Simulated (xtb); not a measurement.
Molecular dynamics of SeO2F2

System: SeO2F2.
Method: GFN1-xTB (xtb 6.7.1 later snapshot).

The geometry was optimised with GFN1-xTB.

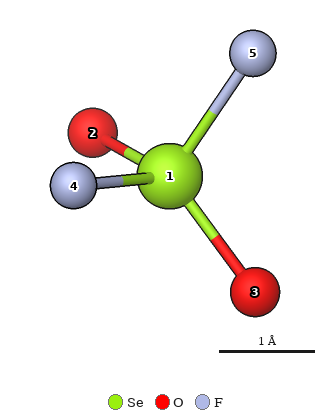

The structure as given in the input (ball-and-stick view, seen at a tilt; atoms are numbered from 1 in the order of the input).

**Key numbers**

```json
{"quantity": "outcome", "value": "finished"}
{"quantity": "trajectory", "value": "10 frames kept, 180 fs"}
{"quantity": "electrons treated", "value": "32"}
{"quantity": "potential energy (first step)", "value": "−22.869357 hartree"}
{"quantity": "dispersion energy (first step)", "value": "−0.001217 hartree"}
{"quantity": "basis functions (first step)", "value": "26"}
{"quantity": "hardware", "value": "1 thread of Arm Neoverse V1, 24 GiB of memory available, shared host"}
{"quantity": "wall time", "value": "2.1 s"}
{"quantity": "peak memory", "value": "0.074 GiB"}
```

**Remarks**

Settings chosen away from the usual ones: method = gfn1-xtb; task = md; geo = {"prev": "A"}; x = {"md_temperature": 300, "md_time": 0.2, "time_step": 0.25, "md_dump": 20, "hydrogen_mass": 1, "shake": 0, "nvt": "false"}. So short a trajectory is not equilibrated.

**Input (mol.xyz)**
```
5

Se     0.13171    -0.00056     0.09183
O     -0.05039    -0.01818     1.59606
O      1.48027     0.01206    -0.59912
F     -0.78520     1.23428    -0.53050
F     -0.77637    -1.22759    -0.55826
```

**File xtb.inp**
```
$md
   temp=300
   time=0.2
   step=0.25
   dump=20
   hmass=1
   shake=0
   nvt=false
$end
```

Launch command:
```bash
xtb mol.xyz -I xtb.inp --md --gfn 1 > xtb.out 2> xtb.err
```

**The program's output**
```
* xtb version 6.7.1
   ID    Z sym.   atoms
    1   34 Se     1
    2    8 O      2, 3
    3    9 F      4, 5

           -------------------------------------------------
          |                Calculation Setup                |
           -------------------------------------------------

          program call               : xtb mol.xyz -I xtb.inp --md --gfn 1
          coordinate file            : mol.xyz
          omp threads                :                     1

           -------------------------------------------------
          |                 G F N 1 - x T B                 |
           -------------------------------------------------

      * Hamiltonian:
        H0-scaling (s, p, d)           1.850000    2.250000    2.000000
        zeta-weighting                 0.000000
      * Dispersion:
        s8                             2.400000
        a1                             0.630000
        a2                             5.000000
        s9                             0.000000
      * Repulsion:
        kExp                           1.500000
        rExp                           1.000000
      * Coulomb:
        alpha                          2.000000
        third order                    atomic
        anisotropic                    false
      * Halogen bond correction:
        rad-scale                      1.300000
        damping                        0.440000

          ...................................................
          :                      SETUP                      :
          :.................................................:
          :  # basis functions                  26          :
          :  # atomic orbitals                  25          :
          :  # shells                           11          :
          :  # electrons                        32          :
          :  # halogen bonds                     0          :
          :  max. iterations                   250          :
          :  Hamiltonian                  GFN1-xTB          :
          :  restarted?                      false          :
          :  GBSA solvation                  false          :
          :  PC potential                    false          :
          :  electronic temp.          300.0000000     K    :
          :  accuracy                    1.0000000          :
          :  -> integral cutoff          0.2500000E+02      :
          :  -> integral neglect         0.1000000E-07      :
          :  -> SCF convergence          0.1000000E-05 Eh   :
          :  -> wf. convergence          0.2000000E-04 e    :
          :  Broyden damping             0.4000000          :
          :  net charge                          0          :
          :  unpaired electrons                  0          :
          ...................................................

 iter      E             dE          RMSdq      gap      omega  full diag
   1    -22.1713532 -0.221714E+02  0.106E+01    6.05       0.0  T
   2    -20.8204962  0.135086E+01  0.122E+01    8.24       1.0  T
   3    -22.8477874 -0.202729E+01  0.467E+00    6.80       1.0  T
   4    -22.8424059  0.538148E-02  0.243E+00    6.45       1.0  T
   5    -22.9259464 -0.835405E-01  0.149E-01    6.64       1.0  T
   6    -22.9261896 -0.243196E-03  0.254E-02    6.63       1.8  T
   7    -22.9261930 -0.339145E-05  0.121E-02    6.63       3.7  T
   8    -22.9261946 -0.161420E-05  0.185E-03    6.63      24.2  T
   9    -22.9261947 -0.432159E-07  0.190E-04    6.63     235.0  T
  10    -22.9261947 -0.385793E-09  0.570E-05    6.63     784.6  T

   *** convergence criteria satisfied after 10 iterations ***

         #    Occupation            Energy/Eh            Energy/eV
      -------------------------------------------------------------
         1        2.0000           -1.1717149             -31.8840
       ...           ...                  ...                  ...
        10        2.0000           -0.6521855             -17.7469
        11        2.0000           -0.6341848             -17.2570
        12        2.0000           -0.6327642             -17.2184
        13        2.0000           -0.6309664             -17.1695
        14        2.0000           -0.6283540             -17.0984
        15        2.0000           -0.6250104             -17.0074
        16        2.0000           -0.6191878             -16.8490 (HOMO)
        17                         -0.3756737             -10.2226 (LUMO)
        18                         -0.2763131              -7.5189
        19                         -0.2425051              -6.5989
        20                         -0.1735710              -4.7231
        21                         -0.0597010              -1.6245
       ...                                ...                  ...
        25                          1.3605525              37.0225
      -------------------------------------------------------------
                  HL-Gap            0.2435141 Eh            6.6264 eV
             Fermi-level           -0.4974307 Eh          -13.5358 eV

 SCC (total)                   0 d,  0 h,  0 min,  0.004 sec
 SCC setup                      ...        0 min,  0.000 sec (  1.581%)
 Dispersion                     ...        0 min,  0.000 sec (  0.723%)
 classical contributions        ...        0 min,  0.000 sec (  0.127%)
 integral evaluation            ...        0 min,  0.001 sec ( 23.520%)
 iterations                     ...        0 min,  0.001 sec ( 38.512%)
 molecular gradient             ...        0 min,  0.001 sec ( 32.283%)
 printout                       ...        0 min,  0.000 sec (  2.907%)

         :::::::::::::::::::::::::::::::::::::::::::::::::::::
         ::                     SUMMARY                     ::
         :::::::::::::::::::::::::::::::::::::::::::::::::::::
         :: total energy             -22.869357417227 Eh    ::
         :: gradient norm              0.000031494319 Eh/a0 ::
         :: HOMO-LUMO gap              6.626355400517 eV    ::
         ::.................................................::
         :: SCC energy               -22.926194684591 Eh    ::
         :: -> electrostatic           0.081432088920 Eh    ::
         :: repulsion energy           0.058054666207 Eh    ::
         :: dispersion energy         -0.001217398843 Eh    ::
         :: halogen bond corr.         0.000000000000 Eh    ::
         :: add. restraining           0.000000000000 Eh    ::
         :: total charge              -0.000000000000 e     ::
         :::::::::::::::::::::::::::::::::::::::::::::::::::::

           -------------------------------------------------
          |                Property Printout                |
           -------------------------------------------------

    * Orbital Energies and Occupations

         #    Occupation            Energy/Eh            Energy/eV
      -------------------------------------------------------------
         1        2.0000           -1.1717149             -31.8840
       ...           ...                  ...                  ...
         4        2.0000           -0.8884533             -24.1760
         5        2.0000           -0.8122115             -22.1014
         6        2.0000           -0.7177952             -19.5322
         7        2.0000           -0.7101880             -19.3252
         8        2.0000           -0.6952476             -18.9187
         9        2.0000           -0.6525323             -17.7563
        10        2.0000           -0.6521855             -17.7469
        11        2.0000           -0.6341848             -17.2570
        12        2.0000           -0.6327642             -17.2184
        13        2.0000           -0.6309664             -17.1695
        14        2.0000           -0.6283540             -17.0984
        15        2.0000           -0.6250104             -17.0074
        16        2.0000           -0.6191878             -16.8490 (HOMO)
        17                         -0.3756737             -10.2226 (LUMO)
        18                         -0.2763131              -7.5189
        19                         -0.2425051              -6.5989
        20                         -0.1735710              -4.7231
        21                         -0.0597010              -1.6245
        22                         -0.0066309              -0.1804
        23                          0.3440026               9.3608
        24                          0.9329956              25.3881
        25                          1.3605525              37.0225
      -------------------------------------------------------------
                  HL-Gap            0.2435141 Eh            6.6264 eV
             Fermi-level           -0.4974307 Eh          -13.5358 eV

  Mulliken/CM5 charges         n(s)   n(p)   n(d)
     1      0.75736  0.99066   1.751  2.376  1.116
     2     -0.26064 -0.34755   1.712  4.548  0.000
     3     -0.26064 -0.34755   1.712  4.548  0.000
     4     -0.11804 -0.14778   1.822  5.296  0.000
     5     -0.11804 -0.14778   1.822  5.296  0.000

Wiberg/Mayer (AO) data.
largest (>0.10) Wiberg bond orders for each atom

 ---------------------------------------------------------------------------
     #   Z sym  total        # sym  WBO       # sym  WBO       # sym  WBO
 ---------------------------------------------------------------------------
     1  34      5.282 --     2      1.695     3      1.695     5      0.946
                             4      0.946
     2   8      2.228 --     1      1.695     3      0.241     4      0.146
                             5      0.146
     3   8      2.228 --     1      1.695     2      0.241     4      0.146
                             5      0.146
     4   9      1.323 --     1      0.946     3      0.146     2      0.146
     5   9      1.323 --     1      0.946     3      0.146     2      0.146
 ---------------------------------------------------------------------------

Topologies differ in total number of bonds
Writing topology from bond orders to xtbtopo.mol

 dipole moment from electron density (au)
     X       Y       Z
  -0.4067   0.0017  -0.2835  total (Debye):    1.260

           -------------------------------------------------
          | TOTAL ENERGY              -22.869357417227 Eh   |
          | GRADIENT NORM               0.000031494319 Eh/α |
          | HOMO-LUMO GAP               6.626355400517 eV   |
           -------------------------------------------------
           -------------------------------------------------
          |               Molecular Dynamics                |
           -------------------------------------------------
 trajectories on xtb.trj or xtb.trj.<n>

 MD time /ps        :    0.20
 dt /fs             :    0.25
 SCC accuracy       :    2.00
 temperature /K     :  300.00
 max steps          :   800
 block length (av.) :  5000
 dumpstep(trj) /fs  :   20.00    80
 dumpstep(coords)/fs: 1000.00  4000
 H atoms mass (amu) :     1
 # deg. of freedom  :    15
 SHAKE off
         time (ps)    <Epot>      Ekin   <T>   T     Etot       error
      0    0.00      0.00000   0.0143    0.    0.   -22.85511    0.0000
    200    0.05    -22.75137   0.0041  158.  173.   -22.86145    0.0001
    400    0.10    -22.80835   0.0049  168.  205.   -22.86131   -0.0000
    600    0.15    -22.82739   0.0024  170.  101.   -22.86146    0.0001
 average properties
 Epot               :  -22.836929515882069
 Epot (accurate SCC):  -22.865452326213109
 Ekin               :   4.0883039426065368E-003
 Etot               :  -22.832841211939463
 T                  :   172.13139942862281
 normal exit of md()

------------------------------------------------------------------------
------------------------------------------------------------------------
 total:
 *  cpu-time:     0 d,  0 h,  0 min,  2.053 sec
 * ratio c/w:     1.000 speedup
 SCF:
 *  cpu-time:     0 d,  0 h,  0 min,  0.004 sec
 * ratio c/w:     1.000 speedup
 MD:
 *  cpu-time:     0 d,  0 h,  0 min,  2.045 sec
 * ratio c/w:     1.000 speedup
```

**Standard error**
```
normal termination of xtb
```

**Trajectory as extended XYZ (Å, eV, eV/Å), 10 frames, from step=0 to step=9**
```
5
Properties=species:S:1:pos:R:3 step=0 time_fs=0.0 energy=-622.30692
Se    0.1317   -0.0006    0.0918
O    -0.0504   -0.0182    1.5961
O     1.4803    0.0121   -0.5991
F    -0.7852    1.2343   -0.5305
F    -0.7764   -1.2276   -0.5583
5
Properties=species:S:1:pos:R:3 step=1 time_fs=20.0 energy=-622.12598
Se    0.1203   -0.0023    0.0606
O     0.0029    0.0576    1.6115
O     1.4982   -0.0621   -0.5102
F    -0.8328    1.2494   -0.4537
F    -0.7415   -1.2418   -0.5879
5
Properties=species:S:1:pos:R:3 step=2 time_fs=40.0 energy=-622.20249
Se    0.1318    0.0032    0.0886
O    -0.0278    0.0621    1.5795
O     1.5142   -0.0770   -0.5658
F    -0.8520    1.2527   -0.4665
F    -0.7579   -1.2593   -0.6177
5
Properties=species:S:1:pos:R:3 step=3 time_fs=60.0 energy=-622.22593
Se    0.1362   -0.0013    0.1104
O    -0.0835    0.0012    1.5875
O     1.4699   -0.0129   -0.6610
F    -0.7899    1.1993   -0.5316
F    -0.7541   -1.1898   -0.5699
5
Properties=species:S:1:pos:R:3 step=4 time_fs=80.0 energy=-622.18650
Se    0.1456   -0.0003    0.1048
O    -0.0861   -0.0733    1.6358
O     1.4365    0.0719   -0.6506
F    -0.7434    1.2082   -0.6036
F    -0.8093   -1.2118   -0.5240
5
Properties=species:S:1:pos:R:3 step=5 time_fs=100.0 energy=-622.22068
Se    0.1306   -0.0012    0.0867
O    -0.0171   -0.0866    1.6023
O     1.4823    0.0881   -0.5625
F    -0.7505    1.2521   -0.6060
F    -0.8366   -1.2545   -0.4923
5
Properties=species:S:1:pos:R:3 step=6 time_fs=120.0 energy=-622.15042
Se    0.1084   -0.0022    0.0732
O     0.0064   -0.0300    1.5567
O     1.5421    0.0289   -0.5254
F    -0.7727    1.2412   -0.5365
F    -0.7921   -1.2371   -0.4986
5
Properties=species:S:1:pos:R:3 step=7 time_fs=140.0 energy=-622.26553
Se    0.1405    0.0022    0.0905
O    -0.0668    0.0494    1.6003
O     1.4919   -0.0540   -0.6020
F    -0.8241    1.2388   -0.4976
F    -0.7703   -1.2501   -0.5816
5
Properties=species:S:1:pos:R:3 step=8 time_fs=160.0 energy=-622.12623
Se    0.1525   -0.0021    0.1050
O    -0.1124    0.0814    1.6229
O     1.4203   -0.0802   -0.6598
F    -0.8188    1.2073   -0.4975
F    -0.7266   -1.2057   -0.6122
5
Properties=species:S:1:pos:R:3 step=9 time_fs=180.0 energy=-622.25877
Se    0.1268   -0.0011    0.1063
O    -0.0518    0.0303    1.6018
O     1.4773   -0.0217   -0.6389
F    -0.7803    1.2059   -0.5393
F    -0.7575   -1.2144   -0.5759
```

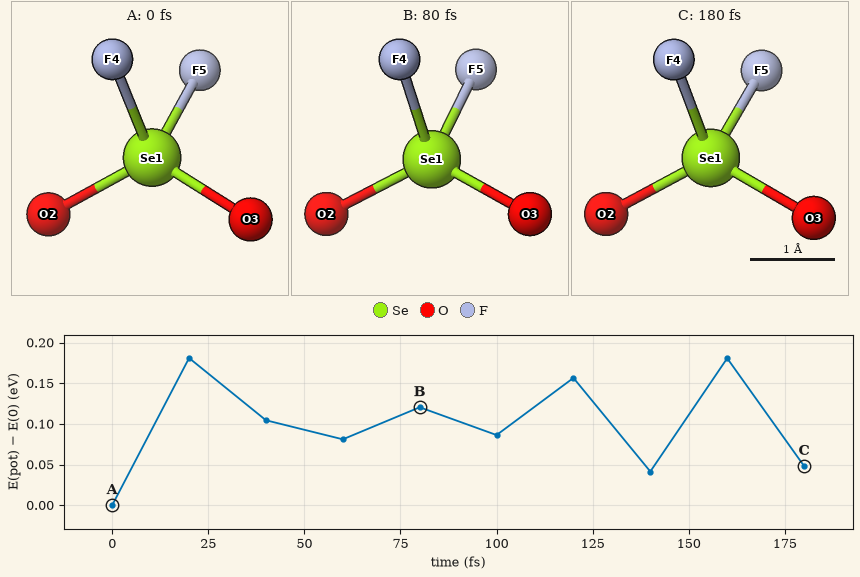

Frames of the molecular dynamics (ball-and-stick, seen at a tilt) above the curves, on which the letters mark them. The trajectory kept here has 10 frames over 180 fs. The potential energy ends 0.048 eV above its first value. After an unweighted best fit of the last frame on the first, the root-mean-square displacement is 0.03 Å.
